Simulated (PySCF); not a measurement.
Input file:

```
{"job": {"kind": "uv", "xc": "CAM-B3LYP", "basis": "def2-SVPD", "nstates": 8, "ntriplets": 3}, "charge": 0, "multiplicity": 1}
C      2.664186    -0.621660    -0.606483
N      2.018894     0.330668    -0.123455
Si     0.330244     0.529367     0.183732
As    -0.516570     1.973143    -1.425135
N     -0.552010    -0.953886     0.038071
C     -1.986721    -1.009528    -0.102853
H      3.737071    -0.520959    -0.754921
H      2.228196    -1.582004    -0.899546
H      0.396494     1.052713     1.562674
H     -1.487459     2.565140    -0.436732
H      0.469006     3.037339    -1.065825
H     -0.202701    -1.738281     0.569376
H     -2.283801    -1.947377    -0.576826
H     -2.305837    -0.182989    -0.744556
H     -2.513405    -0.923696     0.854911
```

Run with:

```sh
OMP_NUM_THREADS=1 python probes_run.py task.json out
```

Geometry: GFN2-xTB.

These are results of PySCF 2.14.0, CAM-B3LYP/def2-SVPD, SCF density, gas phase, not measurements.

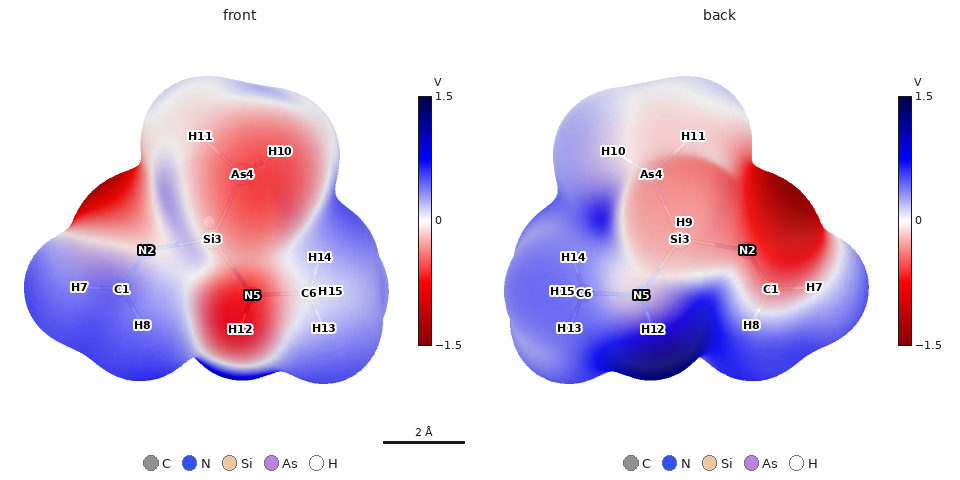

C2H9AsN2Si. The molecular electrostatic potential painted on the density surface at 0.001 e/bohr³, seen from the front and from behind; the colour scale runs from red (negative) to blue (positive).

Which sites attract a positive test charge, and which a negative one?

A positive charge is drawn to the negative regions and a negative charge to the positive ones. The most negative region (about −1.4 V, or −32 kcal/mol for a unit charge) lies over N2, the most positive (about +1.3 V, or +30 kcal/mol for a unit charge) over H12. N2 is a likely acceptor of a hydrogen bond.

What dipole moment does the calculation give?

Its dipole moment is 2.08 D.

The TDDFT CAM-B3LYP/def2-SVPD run behind this (15 atoms in its input) took 92 s of wall time on one thread of Arm Neoverse V1, with a peak memory of 1.1 GiB. The host was shared with other jobs, which can slow a run.
